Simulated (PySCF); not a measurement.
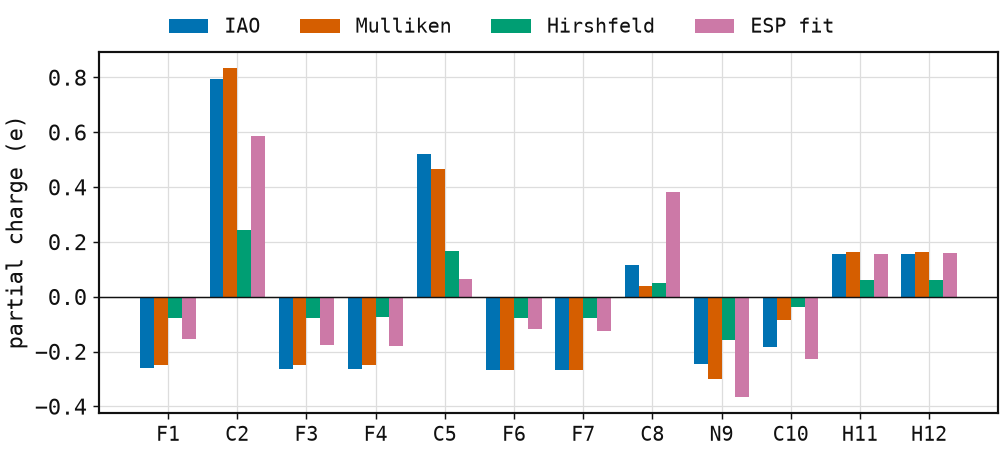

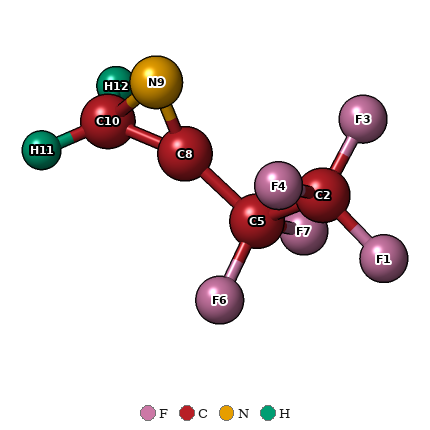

Atomic charges of C₄H₂F₅N, SMILES FC(F)(F)C(F)(F)C1=NC1 by 4 schemes, PBE0/pcSseg-1 (IEF-PCM chloroform) with PySCF 2.14.0, at a PBE0-D3(BJ)/def2-SVP geometry (no frequency check).

Question: Which scheme gives the smallest charges overall?

Answer: Hirshfeld: mean absolute charge Hirshfeld 0.10, ESP fit 0.22, Mulliken 0.28, IAO 0.29 e.

Question: Which atom is the most negative in each scheme?

Answer: IAO: F6 (−0.27 e), F7 (−0.27 e), F3 (−0.26 e), F4 (−0.26 e) and F1 (−0.26 e); Mulliken: N9 (−0.30 e); Hirshfeld: N9 (−0.16 e); ESP fit: N9 (−0.36 e).

Note: one conformer of a flexible molecule.

The PBE0/pcSseg-1 NMR shielding run behind this (12 atoms in its input) took 38 s of wall time on one thread of Arm Neoverse N1, with a peak memory of 0.93 GiB. The host was shared with other jobs, which can slow a run.
